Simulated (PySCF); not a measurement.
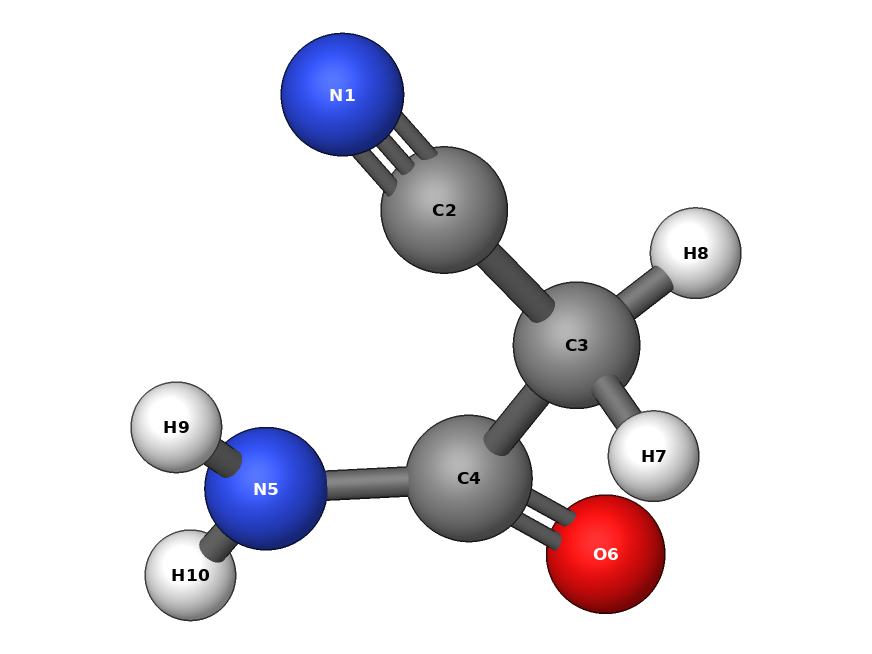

The questions are on isotropic NMR shieldings of the C atoms. Geometry: a frame of a GFN2-xTB molecular-dynamics simulation, not a minimum. Properties computed with GIAO PBE0/pcSseg-1 NMR shielding, non-relativistic, gas phase (PySCF 2.14.0).

List the isotropic NMR shieldings of the C atoms.

| atom | σ (ppm) |
| --- | --- |
| C2 | 64.9 |
| C3 | 152.2 |
| C4 | 27.3 |

The PBE0/pcSseg-1 NMR shielding run behind this (10 atoms in its input) took 19 s of wall time on one thread (processor not recorded).
